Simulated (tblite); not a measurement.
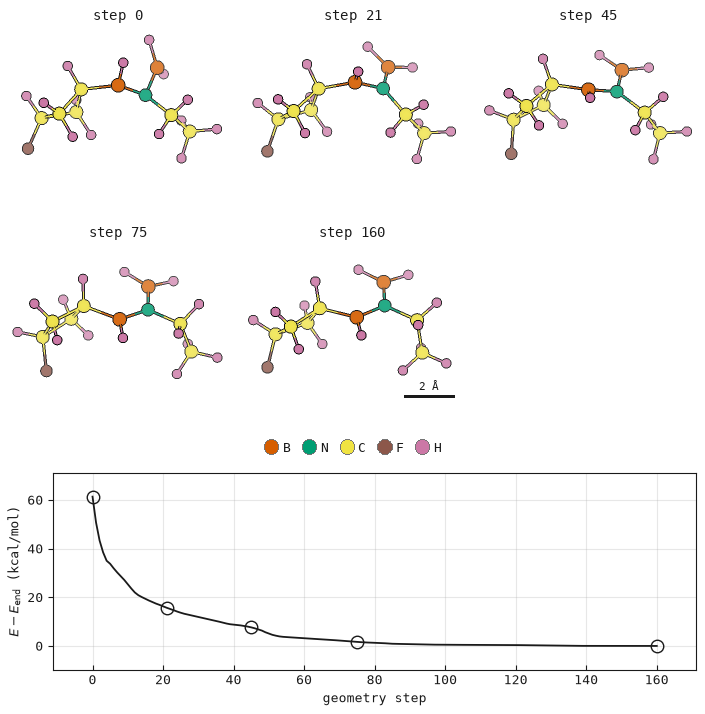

Frames of a relaxation of C₆H₁₄B₂FN, marked on the history of the run. The picture is a ball-and-stick view, seen face on.

All numbers below come from tblite, GFN2-xTB geometry optimisation, gas phase. 

Q: What happens along the run?

A: After 160 geometry steps the energy has fallen by 61.3 kcal/mol. An H atom moves most after the best rigid fit: 2.24 Å. Largest moves by element: H 2.24 Å, C 0.65 Å, B 0.63 Å, N 0.33 Å, F 0.19 Å. Near-neighbour distances that change, for instance: B–N 1.509 → 1.410 Å, C–C 1.502 → 1.554 Å, C–H 1.127 → 1.088 Å, C–N 1.429 → 1.465 Å. Among the angles between lasting bonds that change: F–C–H 118.0° → 106.1°, B–N–B 114.6° → 125.2°, C–C–H 107.4° → 115.2°. Among other motions, torsion angles change about C–C by about 50°, C–C by about 25°, C–C by about 25°. From step 0 to 21: an H atom moves most (0.89 Å), energy −45.6 kcal/mol. From step 21 to 45: an H atom moves most (1.05 Å), energy −8.07 kcal/mol. From step 45 to 75: an H atom moves most (0.97 Å), energy −6.01 kcal/mol. From step 75 to 160: the F atom moves most (0.63 Å), energy −1.63 kcal/mol.

Cost: the GFN2-xTB geometry optimisation behind this (24 atoms in its input) took 3.4 s (wall time) on one thread of Intel Xeon at 2.5 GHz, with a peak memory of 0.18 GiB. The host was shared, so the time is rough.
